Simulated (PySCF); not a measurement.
Input file:

```
{"job": {"kind": "nmr", "xc": "PBE0", "basis": "pcSseg-1"}, "charge": 0, "multiplicity": 1}
C     -0.602052     1.797354     1.059943
C     -0.055666     0.542487     0.456947
C      1.093674     0.534774    -0.208048
C      1.737308    -0.645637    -0.868260
F      3.076172    -0.445627    -0.976788
F      1.598821    -1.797258    -0.152826
C     -0.916098    -0.679711     0.628150
C     -1.385108    -1.272099    -0.673081
O     -1.084409    -0.895321    -1.769237
H     -1.572312     2.025256     0.620151
H     -0.743601     1.665836     2.132279
H      0.062839     2.639701     0.894840
H      1.669724     1.440644    -0.324603
H      1.348444    -0.841678    -1.881870
H     -0.370788    -1.472183     1.149118
H     -1.798149    -0.450809     1.230559
H     -2.065798    -2.133700    -0.528812
```

Command:

```sh
OMP_NUM_THREADS=1 python probes_run.py task.json out
```

Geometry: GFN2-xTB.

Level of theory: PBE0/pcSseg-1, SCF density, gas phase, non-relativistic in PySCF 2.14.0.

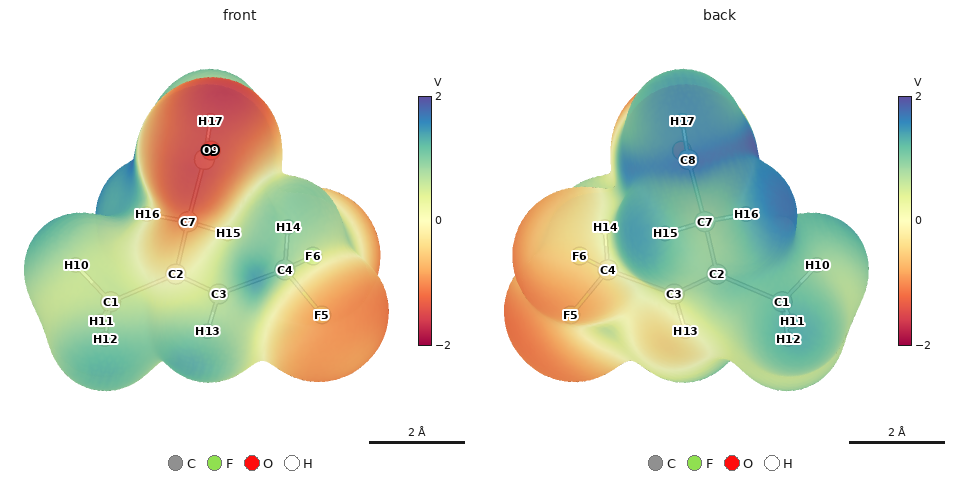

C6H8F2O (SMILES C/C(=C/C(F)F)CC=O). The electrostatic potential painted on the density surface at 0.004 e/bohr³, seen from the front and from behind; the colour scale runs from red (negative) to blue (positive).

Where is the surface potential most negative and most positive?

The most negative region (about −1.6 V, or −37 kcal/mol for a unit charge) lies over O9, the most positive (about +1.8 V, or +42 kcal/mol for a unit charge) over C8 and H16. O9 is a likely acceptor of a hydrogen bond.

Timing: the PBE0/pcSseg-1 NMR shielding run behind this (17 atoms in its input) took 73 s (wall time) on one thread of Arm Neoverse N1, with a peak memory of 0.85 GiB. The host was shared with other jobs.
